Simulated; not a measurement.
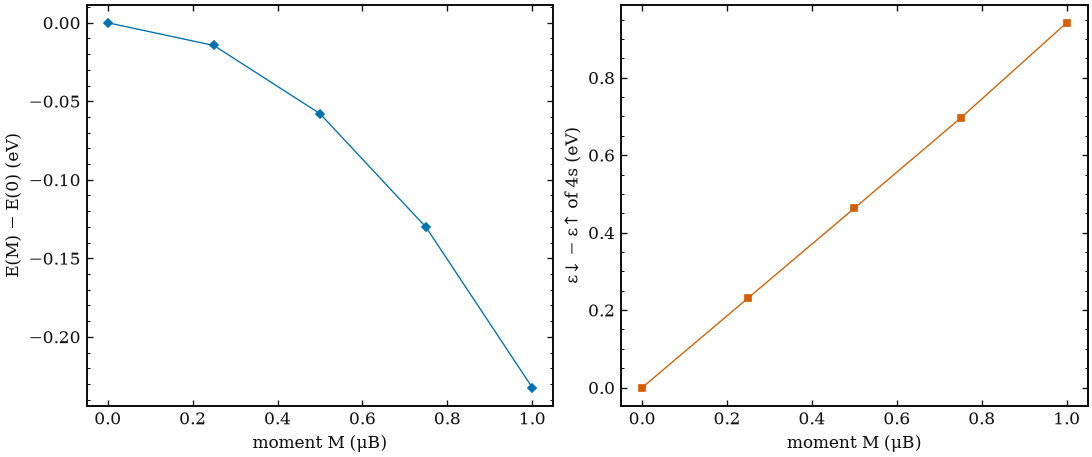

For Cu in [Ar] 3d10 4s1, the spin moment of the 4s shell is fixed at a series of values. Theory: non-relativistic Kohn-Sham, PBE, spin-polarised, spherical densities, point nucleus (computed with the in-house radial solver). The plot shows the energy and the exchange splitting.

Q: Describe both curves.

A: The energy falls with the moment, to −0.232 eV at M = 1 μB, the largest moment run; with one electron or hole in the shell the exact energy would hardly depend on M, so most of the fall is the functional's fractional-spin error. A fit E = −I M²/4 gives an exchange integral I of about 0.93 eV, and the exchange splitting grows nearly in proportion to M, to 0.942 eV (0.94 eV per μB).

Time and hardware: 5 timed runs behind this needed 0.17 to 0.19 s of wall time each (median 0.17 s), on one thread (processor not recorded).
